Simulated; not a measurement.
**Sr: geometry relaxation (part 1 of 2)**

- system: Sr (P6₃/mmc, 2 atoms in the cell)
- method: DFT, PBEsol, PAW with the program's default frozen-core files, scalar-relativistic, no spin polarisation

Its volume is 0.40 times that of the source entry. It belongs to a series of runs on one base structure; here: shape and atoms relaxed at 0.4 of the volume. Figures and captions count atoms from 1; the log counts them from 0 in places.

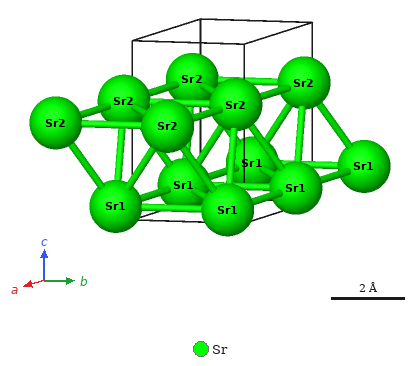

The starting structure (ball-and-stick view of the cell of the calculation, repeated 3 × 2 × 1, seen at an oblique angle; atoms are numbered from 1 in the order of the input). An atom can appear more than once, as a periodic image.

Input:
```yaml
crystal:
  lattice:
    - [3.0911581299, 0.0, 0.0]
    - [-1.545579065, 2.6770214676, 0.0]
    - [0.0, 0.0, 5.0663869034]
  atoms:
    - { symbol: Sr, position: [0.3333333333, 0.6666666667, 0.25] }
    - { symbol: Sr, position: [0.6666666667, 0.3333333333, 0.75] }
kpoints:
  mp_grid: { grid: [12, 12, 6] }
scf:
  occupations: { method: fermi_dirac, width: 0.1 }
hamiltonian:
  xc: pbesol
  pseudopotentials: { kind: paw }
output:
  forces: true
  stress: true
  write_density: true
  write_potential: true
  elf: true
  volumetric_format: npy
relax:
  f_tol: 0.005
  max_steps: 30
  cell: { stress_tol: 0.75, fix: [volume] }
```

Command:
```bash
dft run input.yaml --threads 1 --pin off --max-ram 2048MiB --backend cpu --events-out ev --progress --plain --runs-dir out
```

Output:
```
Engine: dft, aarch64-unknown-linux-gnu
Pseudopotentials: kind: paw
Pseudopotential: Sr, paw, valence charge 10, recommended cutoff 420 eV (normal), Sr.paw
Functional definition: PBEsol
  exchange = pbesol_x
  correlation = pbesol_c
Crystal: 2 atoms, lattice volume = 41.925 Å³
Basis set: ecut = 420 eV, 809 PW (Γ), exchange–correlation on 48×48×72 points (8 copies of the dense FFT grid, shifted against one another)
Bands: 14, of which v1, the nominal top of the filled ones, is band 10 counted from 1 (9 counted from 0)
Symmetry: 24 space group operations
Space group: P63/mmc (ITA 194), of the structure as read, at distance tolerance 3.5e-5 Å
k-points: 76 of 864
Non-local potential: Sr, projectors of the file, l = 0: 3, l = 1: 2, l = 2: 2
PAW form: soft (Blöchl's): semilocal exchange-correlation on the pseudo side does not see the compensation charge
PAW frozen core: Sr, regenerated for the run's functional, and the local potential with it (the file was generated under x = pbe(κ = 0.804, μ = 0.2195149727645171), c = pbe(β = 0.06672455060314922))
PAW one-centre angular grid: Sr, 110 points (default); XC on 64 Gauss nodes
Initial density: superposition of atomic densities (neutral atoms: chi_scale 0, normalization atom), corrected by the library's trained network
Initial wavefunctions: pseudopotential atomic-orbital guess
Functional: x = pbesol(κ = 0.804, μ = 0.12345679012345678), c = pbesol(β = 0.046)
SCF iter   1: F=—  HF=-6980.268335 eV  |F-HF|=—  |Δ(HF+E_count)|=         —  Δρ=6.47e-3  dr2=1.99e-2  ethr=1.77e-3  ⟨swp⟩=9.0  Hψ=7638  notcnv=0
preconditioner: auto → none  [metal: Δε(μ)=0.021 eV  Ē_g=15.494 eV  σ=0.100 eV  W_gap=0.05  n_scr=8 (ndim 8)  ℏωp=22.9 eV  f_vac=0.000  D(μ)=1.56/eV (n_scr^D=10)  sad-step TF]
SCF iter   2: F=—  HF=-6980.262448 eV  |F-HF|=—  |Δ(HF+E_count)|=   5.89e-3  Δρ=3.59e-3  dr2=6.48e-3  ethr=9.94e-5  ⟨swp⟩=2.2  Hψ=1982  notcnv=0
SCF iter   3: F=—  HF=-6980.259720 eV  |F-HF|=—  |Δ(HF+E_count)|=   2.73e-3  Δρ=5.93e-4  dr2=6.32e-5  ethr=3.24e-5  ⟨swp⟩=2.1  Hψ=1727  notcnv=0
SCF iter   4: F=—  HF=-6980.259735 eV  |F-HF|=—  |Δ(HF+E_count)|=   1.48e-5  Δρ=1.36e-4  dr2=4.65e-6  ethr=3.16e-7  ⟨swp⟩=2.0  Hψ=1853  notcnv=0
SCF iter   5: F=—  HF=-6980.259734 eV  |F-HF|=—  |Δ(HF+E_count)|=   1.47e-6  Δρ=3.79e-5  dr2=2.76e-7  ethr=2.33e-8  ⟨swp⟩=2.2  Hψ=1778  notcnv=0
SCF iter   6: F=-6980.259734 eV  HF=-6980.259734 eV  |F-HF|=5.49e-10  |Δ(HF+E_count)|=   6.00e-8  Δρ=2.06e-6  dr2=1.60e-9  ethr=5.00e-10  ⟨swp⟩=9.1  Hψ=7140  notcnv=0
SCF 1 converged in 6 iterations: F = -6980.259734 eV  dr2 = 1.60e-9
  greatest PAW one-centre occupation: 0.988 electrons in one spin orbital (limit 2), on the Sr atom at site 1 (counted from 0), in its partial waves of l = 0
relax step   1: F+E_penalty+E_count = -6980.25973377 eV  Δ(F+E_penalty+E_count) = +0.000e0 eV  max|allowed force component| = 6.476e-17 eV/Å  Δτ_max = 0.0000 Å  P = +38.182 GPa  Ω = 41.925 Å³  fix = [volume]  reactions: volume +38.182 GPa  (6 SCF iters, accepted)
Basis set: ecut = 420 eV, 797 PW (Γ), exchange–correlation on 48×48×72 points (8 copies of the dense FFT grid, shifted against one another)
Initial density: handed on by an earlier stage of this run
Initial wavefunctions: those handed on with the density
iter 1 solved again at ethr=5.80e-6 eV; its pass at ethr=3.10e-3 eV (dr2=1.16e-3 eV) is discarded
SCF iter   1: F=—  HF=-6980.309463 eV  |F-HF|=—  |Δ(HF+E_count)|=         —  Δρ=1.90e-3  dr2=1.08e-3  ethr=5.80e-6  ⟨swp⟩=2.4  Hψ=9730  notcnv=0
preconditioner: auto → none  [metal: Δε(μ)=0.029 eV  Ē_g=15.568 eV  σ=0.100 eV  W_gap=0.07  n_scr=8 (ndim 8)  ℏωp=22.9 eV  f_vac=0.000  D(μ)=1.16/eV (n_scr^D=2)]
SCF iter   2: F=—  HF=-6980.309352 eV  |F-HF|=—  |Δ(HF+E_count)|=   1.12e-4  Δρ=8.45e-4  dr2=1.66e-4  ethr=5.39e-6  ⟨swp⟩=1.0  Hψ=1067  notcnv=0
SCF iter   3: F=—  HF=-6980.309365 eV  |F-HF|=—  |Δ(HF+E_count)|=   1.38e-5  Δρ=1.09e-4  dr2=1.95e-6  ethr=8.28e-7  ⟨swp⟩=1.1  Hψ=1075  notcnv=0
SCF iter   4: F=-6980.309367 eV  HF=-6980.309367 eV  |F-HF|=4.93e-9  |Δ(HF+E_count)|=   1.31e-6  Δρ=1.02e-5  dr2=1.93e-8  ethr=1.00e-9  ⟨swp⟩=10.2  Hψ=8048  notcnv=0
SCF 2 converged in 4 iterations: F = -6980.309367 eV  dr2 = 1.93e-8
relax step   2: F+E_penalty+E_count = -6980.30936661 eV  Δ(F+E_penalty+E_count) = -4.963e-2 eV  max|allowed force component| = 1.573e-16 eV/Å  Δτ_max = 0.0000 Å  P = +37.247 GPa  Ω = 41.925 Å³  energy of the carried Pulay correction = -3.317e-6 eV  fix = [volume]  reactions: volume +37.247 GPa  (4 SCF iters, dr2 threshold 2.00e-7 eV, accepted)
Basis set: ecut = 420 eV, 831 PW (Γ), exchange–correlation on 48×48×72 points (8 copies of the dense FFT grid, shifted against one another)
iter 1 solved again at ethr=2.45e-6 eV; its pass at ethr=3.10e-3 eV (dr2=4.90e-4 eV) is discarded
SCF iter   1: F=—  HF=-6980.315594 eV  |F-HF|=—  |Δ(HF+E_count)|=         —  Δρ=1.12e-3  dr2=3.67e-4  ethr=2.45e-6  ⟨swp⟩=3.3  Hψ=9554  notcnv=0
preconditioner: auto → none  [metal: Δε(μ)=0.099 eV  Ē_g=15.609 eV  σ=0.100 eV  W_gap=0.24  n_scr=8 (ndim 8)  ℏωp=22.9 eV  f_vac=0.000  D(μ)=1.02/eV (n_scr^D=2)]
SCF iter   2: F=—  HF=-6980.315548 eV  |F-HF|=—  |Δ(HF+E_count)|=   4.59e-5  Δρ=4.89e-4  dr2=5.30e-5  ethr=1.84e-6  ⟨swp⟩=1.1  Hψ=1075  notcnv=0
SCF iter   3: F=—  HF=-6980.315553 eV  |F-HF|=—  |Δ(HF+E_count)|=   4.51e-6  Δρ=6.87e-5  dr2=8.32e-7  ethr=2.65e-7  ⟨swp⟩=1.1  Hψ=1082  notcnv=0
SCF iter   4: F=-6980.315553 eV  HF=-6980.315553 eV  |F-HF|=4.52e-9  |Δ(HF+E_count)|=   3.81e-7  Δρ=6.11e-6  dr2=1.12e-8  ethr=1.00e-9  ⟨swp⟩=9.9  Hψ=7558  notcnv=0
SCF 3 converged in 4 iterations: F = -6980.315553 eV  dr2 = 1.12e-8
relax step   3: F+E_penalty+E_count = -6980.31555323 eV  Δ(F+E_penalty+E_count) = -6.187e-3 eV  max|allowed force component| = 1.804e-16 eV/Å  Δτ_max = 0.0000 Å  P = +36.654 GPa  Ω = 41.925 Å³  energy of the carried Pulay correction = -5.118e-6 eV  fix = [volume]  reactions: volume +36.654 GPa  (4 SCF iters, dr2 threshold 2.00e-7 eV, accepted)
Basis set: ecut = 420 eV, 831 PW (Γ), exchange–correlation on 48×48×64 points (8 copies of the dense FFT grid, shifted against one another)
Initial wavefunctions: pseudopotential atomic-orbital guess (no wavefunctions were taken with the density)
iter 1 solved again at ethr=7.93e-7 eV; its pass at ethr=3.10e-3 eV (dr2=1.59e-4 eV) is discarded
SCF iter   1: F=—  HF=-6980.315595 eV  |F-HF|=—  |Δ(HF+E_count)|=         —  Δρ=3.94e-5  dr2=7.20e-8  ethr=7.93e-7  ⟨swp⟩=3.0  Hψ=10680  notcnv=0
eigensolver tolerance schedule: the retry pair's looser diagonalisation over-reported the residual by 2199.18 of it (diagonalisation noise at 1.29 of the residual, at the tolerance the schedule requests for it); recorded, not acted on — ethr = c·dr2/N_el stays at c = 1.0e-1
preconditioner: auto → none  [metal: Δε(μ)=0.099 eV  Ē_g=15.610 eV  σ=0.100 eV  W_gap=0.24  n_scr=8 (ndim 8)  ℏωp=22.9 eV  f_vac=0.000  D(μ)=1.02/eV (n_scr^D=2)]
SCF iter   2: F=—  HF=-6980.315591 eV  |F-HF|=—  |Δ(HF+E_count)|=   3.51e-6  Δρ=1.91e-5  dr2=1.46e-8  ethr=3.60e-10  ⟨swp⟩=3.2  Hψ=2417  notcnv=0
SCF iter   3: F=-6980.315591 eV  HF=-6980.315591 eV  |F-HF|=2.98e-10  |Δ(HF+E_count)|=   4.81e-8  Δρ=1.34e-6  dr2=9.34e-11  ethr=2.25e-11  ⟨swp⟩=10.3  Hψ=7649  notcnv=0
SCF 4 converged in 3 iterations: F = -6980.315591 eV  dr2 = 9.34e-11
relax step   4: F+E_penalty+E_count = -6980.31559119 eV  Δ(F+E_penalty+E_count) = -3.796e-5 eV  max|allowed force component| = 1.156e-16 eV/Å  Δτ_max = 0.0000 Å  P = +36.656 GPa  Ω = 41.925 Å³  fix = [volume]  reactions: volume +36.656 GPa  stress off target by 2.28e-1 GPa on what of the cell is left free  SCF on the basis re-selected at this cell (its energy is not comparable with the rows above)  (3 SCF iters)
```

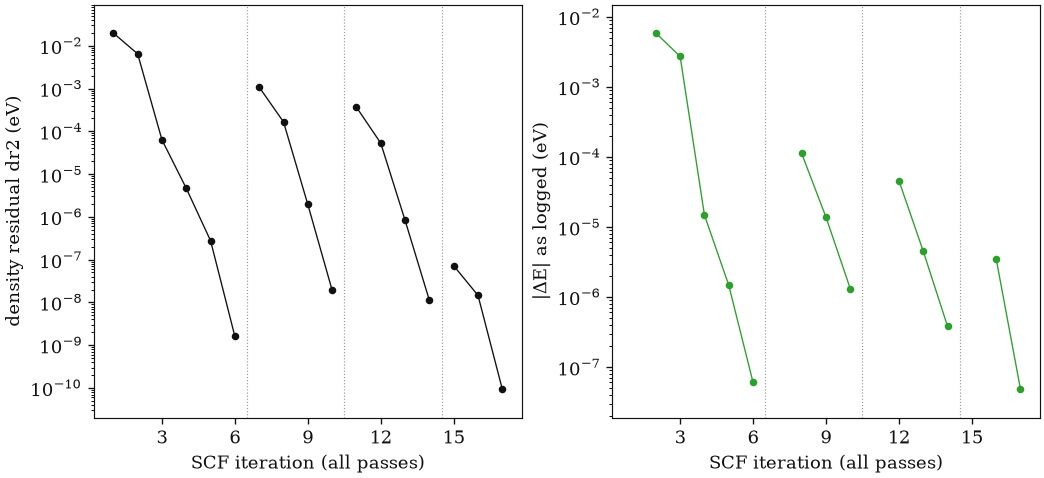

Convergence of the self-consistent field: density residual dr2 and size of the energy change against the SCF iteration. The dotted lines part the SCF passes of the relaxation: geometry steps, rejected trials and re-solves on a re-selected basis. The passes take 6, 4, 4 and 3 iterations.

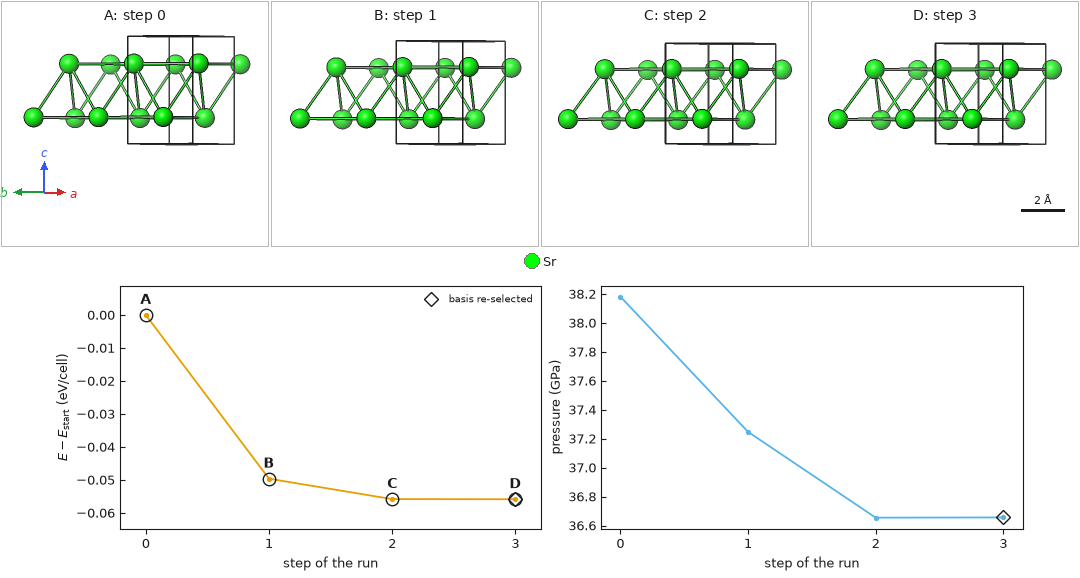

Frames of the relaxation (ball-and-stick view of the cell of the calculation, repeated 2 × 3 × 1, seen at an oblique angle) above the curves, on which the letters mark them (the first geometry is step 0 here and step 1 in the log).

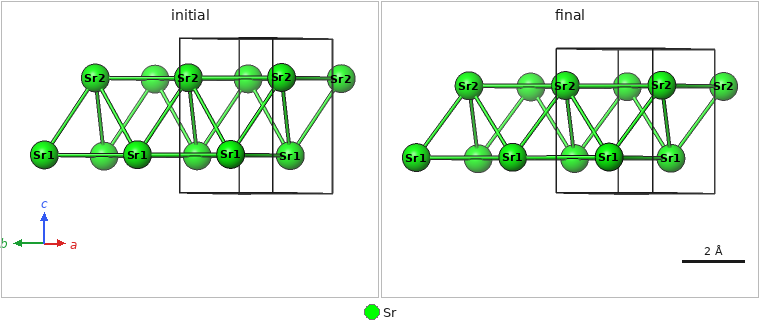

Before (left) and after (right) the relaxation, at one scale (ball-and-stick view of the cell of the calculation, repeated 2 × 3 × 1, seen at an oblique angle). The atoms keep their places relative to the cell (all moves are under 0.005 Å). The drawn cell changes at constant volume: a = b 3.091 → 3.200 Å (+3.5 %), c 5.066 → 4.728 Å (−6.7 %). Distances before and after: Sr1–Sr1 3.091 → 3.200 Å, Sr1–Sr2 3.099 → 3.000 Å. The space group stays P6_3/mmc (No. 194). After 2 geometry steps the energy has fallen by 55.8 meV per cell of the calculation. All forces vanish by symmetry, so only the cell relaxes. The pressure goes from 38.18 to 36.66 GPa. A last SCF at the same geometry on a re-selected plane-wave basis shifts the energy by next to nothing (0.0 meV per cell of the calculation). (Atoms are counted from 1 in the order of the input.)

Timing: the run behind this (2 atoms in its input) needed 11 s of wall time on one thread of Arm Neoverse V1, with a peak memory of 0.33 GiB. The host was shared, so the time is rough. The program was a development build.
